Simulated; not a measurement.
# GdO (zincblende): one cell under locks on the spin

Task: run GdO (zincblende) at one cell with the spin set up in several ways. Cell and atoms stay fixed. The cell was built by placing the elements on the sites of a structure type; the runs don't test whether it is the stable form.

Method: DFT PBEsol+U (U_eff = 8 eV on Gd f), plane waves, PAW, no spin–orbit coupling unless a run says so.

## 1. Starting point

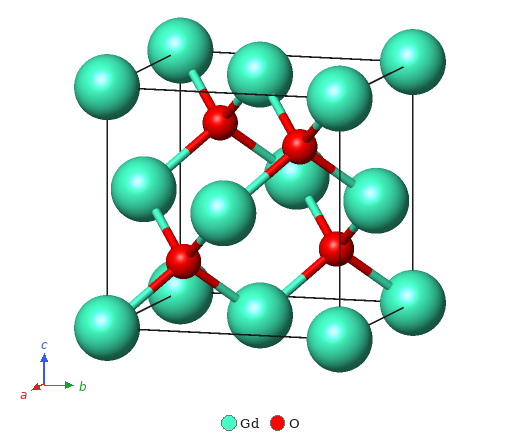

Start, viewed slightly off an axis; gadolinium teal, oxygen red. Atoms on the faces are drawn again on the opposite ones. The cell drawn here is the conventional one.

As a file:

```xyz
2
Lattice="0.0000 2.7000 2.7000 2.7000 0.0000 2.7000 2.7000 2.7000 0.0000" Properties=species:S:1:pos:R:3 pbc="T T T"
Gd    0.0000    0.0000    0.0000
O     1.3500    1.3500    1.3500
```

The runs: ferromagnetic start, free, symmetry kept, no search; ferromagnetic start, free, natural orbitals of the symmetric run filled by rank; total moment locked, 5.25 μB per cell; total moment locked, 1.75 μB per cell; total moment locked at zero, no site moments, 0.00 μB per cell.

## 2. Ferromagnetic start, free, symmetry kept, no search

File input.yaml:

```yaml
crystal:
  lattice:
    - [0.0, 2.7, 2.7]
    - [2.7, 0.0, 2.7]
    - [2.7, 2.7, 0.0]
  atoms:
    - { symbol: Gd, position: [0.0, 0.0, 0.0], spin: 7.0 }
    - { symbol: O, position: [0.25, 0.25, 0.25] }
basis:
  ecutwfc: 420
  ecutrho_ratio: 4
kpoints:
  mp_grid: { grid: [6, 6, 6] }
hamiltonian:
  xc: pbesol
  hubbard: { sites: [{ site: 0, l: f, u_eff: 8.0 }] }
scf:
  occupations: { method: gaussian, width: 0.05 }
  lower_state_search: "off"
  max_iter: 150
output:
  forces: true
  stress: true
  eigenvalues: true
  populations: true
  hubbard: { sites: [{ site: 0, l: f }] }
magnetization:
  spin_polarized: true
```

Command:

```console
> dft run input.yaml --threads 2 --pin off --max-ram 3072MiB --backend cpu --events-out ev --progress --plain --runs-dir out
```

The program printed:

```text
Warning: RAYON_NUM_THREADS=2 ignored (pool sized by the plan → 2); use --threads N
Gd: projections on atomic orbitals take those of the free atom [Kr 4d10] 4f7 5s2 5p6 5d1 6s2, of charge +0.00 (hamiltonian.pseudopotentials.projection_atoms); the dataset's partial waves leave at most 2.5e-4 of an orbital's norm unspanned inside its sphere
O: projections on atomic orbitals take those of the free atom [He] 2s2 2p4, of charge +0.00 (hamiltonian.pseudopotentials.projection_atoms); the dataset's partial waves leave at most 1.9e-8 of an orbital's norm unspanned inside its sphere
Engine: dft, aarch64-unknown-linux-gnu
Pseudopotentials: kind: paw
Pseudopotential: Gd, paw, valence charge 18, recommended cutoff 420 eV (normal), Gd.paw
Pseudopotential: O, paw, valence charge 6, recommended cutoff 420 eV (normal), O.paw
Functional definition: PBEsol
  exchange = pbesol_x
  correlation = pbesol_c
Crystal: 2 atoms, lattice volume = 39.366 Å³
Basis set: ecut = 420 eV, 749 PW (Γ), exchange–correlation on 54×54×54 points (8 copies of the dense FFT grid, shifted against one another)
Bands: 20, of which v1, the nominal top of the filled ones, is band 12 counted from 1 (11 counted from 0)
Symmetry: 24 space group operations
Space group: F-43m (ITA 216), of the structure as read, at distance tolerance 3.4e-5 Å
Magnetic group: BNS 216.74 (UNI 1576), of the structure as read, at distance tolerance 3.4e-5 Å
k-points: 16 of 216 (time reversal used)
Non-local potential: Gd, projectors of the file, l = 0: 3, l = 1: 2, l = 2: 2, l = 3: 3
Non-local potential: O, projectors of the file, l = 0: 2, l = 1: 2, l = 2: 1
PAW form: soft (Blöchl's): semilocal exchange-correlation on the pseudo side does not see the compensation charge
PAW frozen core: Gd, regenerated for the run's functional, and the local potential with it (the file was generated under x = pbe(κ = 0.804, μ = 0.2195149727645171), c = pbe(β = 0.06672455060314922))
PAW frozen core: O, regenerated for the run's functional, and the local potential with it (the file was generated under x = pbe(κ = 0.804, μ = 0.2195149727645171), c = pbe(β = 0.06672455060314922))
PAW one-centre angular grid: Gd, 590 points (default); XC on 64 Gauss nodes
PAW one-centre angular grid: O, 110 points (default); XC on 64 Gauss nodes
Initial density: superposition of atomic densities (chi_scale 0.1, normalization cell, long waves kept (reshape's long-wave potential 0.00 eV rms))
Starting moments: Σ|m| = 7 μB on 1 of 2 sites
Initial wavefunctions: pseudopotential atomic-orbital guess
Functional: x = pbesol(κ = 0.804, μ = 0.12345679012345678), c = pbesol(β = 0.046)
SCF iter   1: F=—  HF=-9788.581222 eV  |F-HF|=—  |Δ(HF+E_count)|=         —  Δρ=2.63e-1 (↑2.38e-1 ↓2.63e-1)  dr2=2.23e0  dr2_m=2.20e1  M=7.861 μB ∫|m|=8.055 μB  β_m=1.00  ethr=3.10e-3  ⟨swp⟩=5.8  Hψ=2742  notcnv=0
preconditioner: auto → none  [insulator: Δε(μ)=0.101 eV  Ē_g=14.666 eV  σ=0.050 eV  W_gap=0.83  n_scr=14 (ndim 8)  ℏωp=27.8 eV  f_vac=0.000  D(μ)=0.73/eV (n_scr^D=0)  ε∞_Penn≈4.6]
SCF iter   2: F=—  HF=-9784.423796 eV  |F-HF|=—  |Δ(HF+E_count)|=    4.16e0  Δρ=2.98e-2 (↑1.95e-2 ↓2.98e-2)  dr2=3.71e-1  dr2_m=1.13e-1  M=7.886 μB ∫|m|=7.959 μB  β_m=1.00  ethr=3.10e-3  ⟨swp⟩=3.0  Hψ=1609  notcnv=0  defer=36
SCF iter   3: F=—  HF=-9787.818196 eV  |F-HF|=—  |Δ(HF+E_count)|=    3.39e0  Δρ=1.20e-2 (↑1.20e-2 ↓1.02e-2)  dr2=8.55e-2  dr2_m=2.42e-3  M=7.914 μB ∫|m|=7.950 μB  β_m=1.00  ethr=1.54e-3  ⟨swp⟩=2.1  Hψ=1251  notcnv=0  defer=36
SCF iter   4: F=—  HF=-9789.766963 eV  |F-HF|=—  |Δ(HF+E_count)|=    1.95e0  Δρ=3.76e-3 (↑3.76e-3 ↓2.57e-3)  dr2=4.20e-3  dr2_m=1.59e-3  M=7.917 μB ∫|m|=7.942 μB  β_m=0.30  ethr=3.56e-4  ⟨swp⟩=2.6  Hψ=1365  notcnv=0  defer=36
SCF iter   5: F=—  HF=-9790.640652 eV  |F-HF|=—  |Δ(HF+E_count)|=   8.74e-1  Δρ=2.45e-3 (↑2.22e-3 ↓2.45e-3)  dr2=4.79e-4  dr2_m=1.84e-3  M=7.916 μB ∫|m|=7.937 μB  β_m=0.30  ethr=1.75e-5  ⟨swp⟩=2.5  Hψ=1326  notcnv=0  defer=36
SCF iter   6: F=—  HF=-9791.051898 eV  |F-HF|=—  |Δ(HF+E_count)|=   4.11e-1  Δρ=2.64e-3 (↑2.64e-3 ↓2.39e-3)  dr2=1.48e-4  dr2_m=2.27e-3  M=7.916 μB ∫|m|=7.934 μB  β_m=0.30  ethr=2.00e-6  ⟨swp⟩=2.5  Hψ=1258  notcnv=0  defer=36
SCF iter   7: F=—  HF=-9791.254022 eV  |F-HF|=—  |Δ(HF+E_count)|=   2.02e-1  Δρ=2.34e-3 (↑2.34e-3 ↓2.31e-3)  dr2=1.53e-6  dr2_m=1.94e-3  M=7.916 μB ∫|m|=7.933 μB  β_m=0.30  ethr=6.18e-7  ⟨swp⟩=3.0  Hψ=1320  notcnv=0  defer=36
SCF iter   8: F=—  HF=-9791.354387 eV  |F-HF|=—  |Δ(HF+E_count)|=   1.00e-1  Δρ=2.07e-3 (↑1.95e-3 ↓2.07e-3)  dr2=6.75e-6  dr2_m=1.45e-3  M=7.916 μB ∫|m|=7.932 μB  β_m=0.30  ethr=6.36e-9  ⟨swp⟩=3.4  Hψ=1729  notcnv=0  defer=33
SCF iter   9: F=—  HF=-9791.404325 eV  |F-HF|=—  |Δ(HF+E_count)|=   4.99e-2  Δρ=1.84e-3 (↑1.84e-3 ↓1.66e-3)  dr2=1.25e-5  dr2_m=1.10e-3  M=7.917 μB ∫|m|=7.931 μB  β_m=0.30  ethr=6.36e-9  ⟨swp⟩=3.1  Hψ=1580  notcnv=0  defer=33
SCF iter  10: F=—  HF=-9791.429293 eV  |F-HF|=—  |Δ(HF+E_count)|=   2.50e-2  Δρ=1.41e-3 (↑1.41e-3 ↓1.40e-3)  dr2=9.11e-8  dr2_m=7.15e-4  M=7.917 μB ∫|m|=7.931 μB  β_m=0.30  ethr=4.17e-10  ⟨swp⟩=7.9  Hψ=4438  notcnv=0
SCF iter  11: F=—  HF=-9791.441812 eV  |F-HF|=—  |Δ(HF+E_count)|=   1.25e-2  Δρ=1.19e-3 (↑1.19e-3 ↓1.12e-3)  dr2=2.17e-6  dr2_m=4.81e-4  M=7.917 μB ∫|m|=7.931 μB  β_m=0.30  ethr=3.79e-10  ⟨swp⟩=9.3  Hψ=4014  notcnv=0
Mixer restart at iter 11: flushing history
spin-set hold released at iteration 11 (site moments contracting): the magnetisation degrees of freedom join the quasi-Newton model from the next iteration; the mixer history was flushed
SCF iter  12: F=—  HF=-9791.448079 eV  |F-HF|=—  |Δ(HF+E_count)|=   6.27e-3  Δρ=9.11e-4 (↑8.97e-4 ↓9.11e-4)  dr2=1.51e-7  dr2_m=2.95e-4  M=7.917 μB ∫|m|=7.930 μB  β_m=0.65  ethr=3.79e-10  ⟨swp⟩=3.6  Hψ=1517  notcnv=0
SCF iter  13: F=—  HF=-9791.454449 eV  |F-HF|=—  |Δ(HF+E_count)|=   6.37e-3  Δρ=3.35e-4 (↑3.35e-4 ↓1.02e-4)  dr2=3.33e-5  dr2_m=1.42e-5  M=7.917 μB ∫|m|=7.930 μB  β_m=0.62  ethr=3.79e-10  ⟨swp⟩=10.3  Hψ=4275  notcnv=0
SCF iter  14: F=—  HF=-9791.454440 eV  |F-HF|=—  |Δ(HF+E_count)|=   8.83e-6  Δρ=1.66e-4 (↑1.37e-4 ↓1.66e-4)  dr2=2.61e-5  dr2_m=2.28e-6  M=7.917 μB ∫|m|=7.930 μB  β_m=0.56  ethr=3.79e-10  ⟨swp⟩=4.2  Hψ=1636  notcnv=0
SCF iter  15: F=—  HF=-9791.454436 eV  |F-HF|=—  |Δ(HF+E_count)|=   3.60e-6  Δρ=7.34e-5 (↑6.46e-5 ↓7.34e-5)  dr2=4.48e-6  dr2_m=5.51e-7  M=7.917 μB ∫|m|=7.930 μB  β_m=0.51  ethr=3.79e-10  ⟨swp⟩=4.1  Hψ=1359  notcnv=0
SCF iter  16: F=—  HF=-9791.454435 eV  |F-HF|=—  |Δ(HF+E_count)|=   8.82e-7  Δρ=2.61e-5 (↑2.61e-5 ↓2.23e-5)  dr2=6.20e-8  dr2_m=1.96e-7  M=7.917 μB ∫|m|=7.930 μB  β_m=0.64  ethr=3.79e-10  ⟨swp⟩=4.2  Hψ=3139  notcnv=0
SCF iter  17: F=-9791.454435 eV  HF=-9791.454435 eV  |F-HF|=5.53e-9  |Δ(HF+E_count)|=   1.06e-7  Δρ=7.15e-6 (↑7.15e-6 ↓6.08e-6)  dr2=4.29e-9  dr2_m=1.47e-8  M=7.917 μB ∫|m|=7.930 μB  ethr=2.58e-10  ⟨swp⟩=4.2  Hψ=2021  notcnv=0
SCF 1 converged in 17 iterations: F = -9791.454435 eV  dr2 = 4.29e-9
SCF converged after 17 iterations
Magnetization: 7.9166 μB (15.9583 up, 8.0417 down)
Absolute magnetization: 7.9303 μB (∫|ρ↑−ρ↓|, with the PAW one-centre terms)
Spin contamination: 0.0102 ħ² per cell (⟨S²⟩ above its minimum at these occupations)
Per-site moments (μB) at R_I (Å): [(7.019380909034283, 0.9645357934649187), (0.006012706721061802, 0.9645357934649187)]
Free energy (F): -9791.454435 eV
Harris-Foulkes:  -9791.454435 eV  (|F-HF|=5.53e-9)
Internal energy: -9791.453024 eV  (E = F + TS)
E sigma→0 (E₀):  -9791.453729 eV
Entropy (-TS):   -0.001412 eV (-0.706 meV/atom)
Fermi energy:    12.319000 eV
--- Per-component energies (eV) ---
  E_band       = -62.466762
  E_kinetic    = 579.421735
  E_local      = -2482.791781  (includes V_loc(G=0)·N_el)
  E_nonlocal   = 336.359864
  E_hartree    = 1009.447110
  E_xc         = -305.882153
  E_vxc        = -347.647269  (∫ρ·V_xc dr)
  E_hubbard    = 0.097896  (on-site DFT+U / exact-exchange correction)
  E_vhub       = -27.870932  (the Hubbard potential's part of the band-sum identity)
  E_paw        = -6497.173075  (= ΣΔE_a)
  E_vpaw       = -138.834882  (= ΣTr[D̂ρ^β])
  E_aug_tail   = 0.002409  (compensation charges beyond the density's cutoff)
  E_ewald      = -2431.631488
  E_core_change = 0.696459  (= ΣΔE_core)
  E_smearing   = -0.001412  (= −TS)
  E_closure    = -0.000000  (closes the sum)
  Σ components = -9791.454435   (vs F -9791.454435, Δ=0.00e0)
--- Forces (eV/Å), atoms counted from 1 ---
  atom   1  Gd     0.00000000    -0.00000000     0.00000000
  atom   2  O     -0.00000000     0.00000000     0.00000000
  max |Σ_I F_I| component: 1.48e-16 eV/Å
--- Stress (GPa, compression-positive) ---
       -3.686841       0.000000      -0.000000
        0.000000      -3.686841       0.000000
       -0.000000       0.000000      -3.686841
  P = ⅓ Tr σ = -3.6868 GPa (-36.868 kbar)
--- Band table (eV; the first three rows and the last of 32) ---
  k-point 0 ↑: bands = ["-33.6331", "-10.8433", "-10.8433", "-10.8433", "-7.0038", "2.6575", "2.6575", "2.6575", "2.7914", "2.7928", "2.7928", "2.7928", "6.6921", "6.6921", "6.6921", "9.9173", "14.6444", "14.6444", "16.6701", "16.6701"]
  k-point 1 ↑: bands = ["-33.6240", "-11.0876", "-10.8624", "-10.8624", "-6.7770", "2.6580", "2.6719", "2.6719", "2.7711", "2.7711", "2.7935", "2.8031", "6.4801", "6.8186", "6.8186", "10.9143", "14.2881", "14.2881", "16.1168", "17.0915"]
  k-point 2 ↑: bands = ["-33.6056", "-11.5034", "-10.9003", "-10.9003", "-6.4160", "2.6772", "2.6812", "2.6812", "2.7522", "2.7522", "2.7890", "2.7950", "6.6100", "7.0267", "7.0267", "12.2642", "14.2429", "14.2429", "15.3788", "17.1011"]
  k-point 15 ↓: bands = ["-30.3849", "-9.8714", "-8.7550", "-8.6623", "-5.3379", "6.7378", "7.5716", "7.9551", "13.2388", "13.7527", "15.8731", "15.9046", "16.0164", "16.0742", "16.0963", "16.1046", "16.2317", "16.8881", "18.0121", "19.0494"]
Occupation matrices written to <dir>
--- Löwdin populations: 2 sites ---
  site symbol       q [e]    m [muB]
     0     Gd     17.2884     7.8385
     1      O      6.6167     0.0162
  spilling = 0.003954 (of n_electrons = 24.000000)
--- Occupation matrices: 1 shell (run DFT+U table (all-electron-ortho-atomic); ε = 1.56e-4) ---
  Gd0 f_4F: site group Td (-43m)
  Gd0 f_4F up     Tr n = 6.9961  λ = 0.999 0.999 0.999 0.999 1.000 1.000 1.000  [xyz 1.00 (A1 1.00) A1(1.00) | 3× z3 0.33 (T2 1.00) T2(1.00) | 3× z(x2-y2) 0.33 (T1 1.00) T1(1.00)]
  Gd0 f_4F dn     Tr n = 0.0206  λ = 0.002 0.002 0.002 0.003 0.003 0.003 0.006  [3× z3 0.33 (T2 1.00) T2(1.00) | 3× z(x2-y2) 0.33 (T1 1.00) T1(1.00) | xyz 1.00 (A1 1.00) A1(1.00)]
  Tr n, λ and their labels are of the run-group-symmetrised matrices; stabiliser: 24 of 48 elements of G0×{1,Θ} (closed), max defect 4.0e-15 at τ = 3.3e-5
```

Run time: 4.8 s. Hardware: 2 threads of Arm Neoverse V1, shared host; peak memory 0.32 GiB.

End state: no gap, pressure -3.7 GPa, moments in spheres Gd 7.02 μB, largest force component 0.00 eV/Å, 24 symmetry operations imposed.

How the shells are filled (orbitals counted by the eigenvalues of the occupation matrices):

```
         shell  channel  electrons  over 0.8  0.2 to 0.8  under 0.2
Gd 4f (atom 1)       up       7.00         7           0          0
Gd 4f (atom 1)     down       0.02         0           0          7
```

(Continued in part 2 of 4.)
